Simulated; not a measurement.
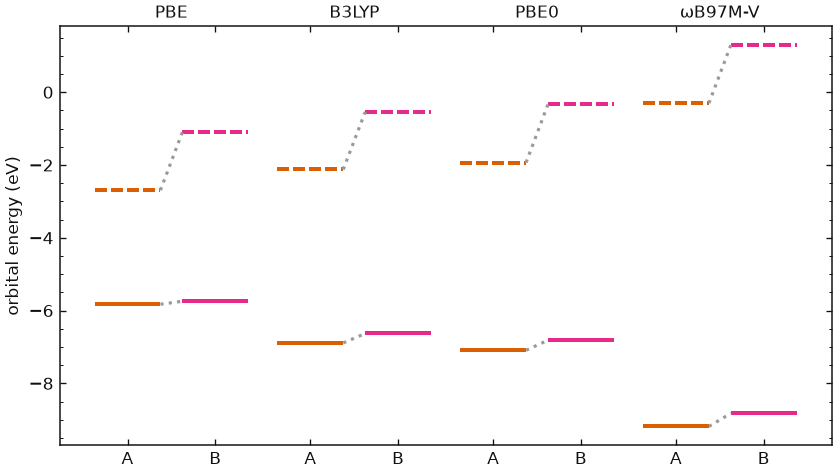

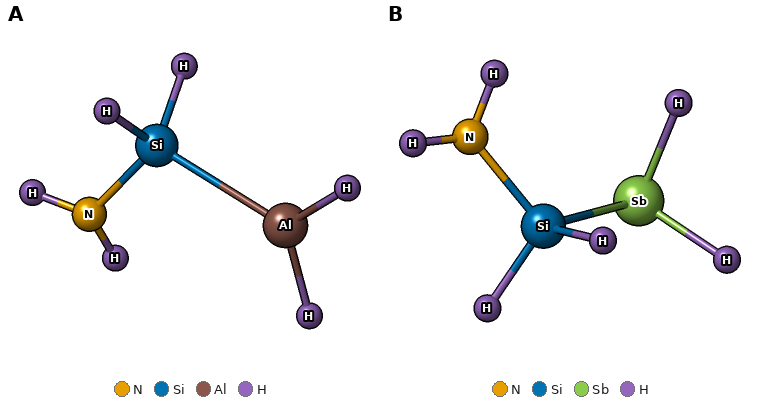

One change: A, AlSiNH₆ (SMILES N[SiH2][AlH2]), becomes B, SiSbNH₆ (SMILES N[SiH2][SbH2]). AlH₂ on Si is replaced by SbH₂. HOMO (solid) and LUMO (dashed) computed in def2-TZVPP at PBE0-D4/def2-TZVP geometries, both minima by their frequencies, gas phase. Empty levels above zero depend strongly on the basis.

What does the change do to HOMO and LUMO?

Answer. PBE: the HOMO rises by 0.08 eV, the LUMO rises by 1.60 eV, and the separation goes from 3.13 to 4.65 eV. B3LYP: the HOMO rises by 0.26 eV, the LUMO rises by 1.58 eV, and the separation goes from 4.77 to 6.09 eV. PBE0: the HOMO rises by 0.28 eV, the LUMO rises by 1.60 eV, and the separation goes from 5.16 to 6.49 eV. ωB97M-V: the HOMO rises by 0.36 eV, the LUMO rises by 1.60 eV, and the separation goes from 8.88 to 10.12 eV.

Do the functionals agree on the effect?

Answer. They agree on the direction for both levels; the HOMO shift lies between 0.08 and 0.36 eV and the LUMO shift between 1.58 and 1.60 eV, while the separations themselves differ by up to 5.7 eV between functionals.

Note: core potentials past krypton; spin-orbit coupling is left out, and with Sb it can shift these values.
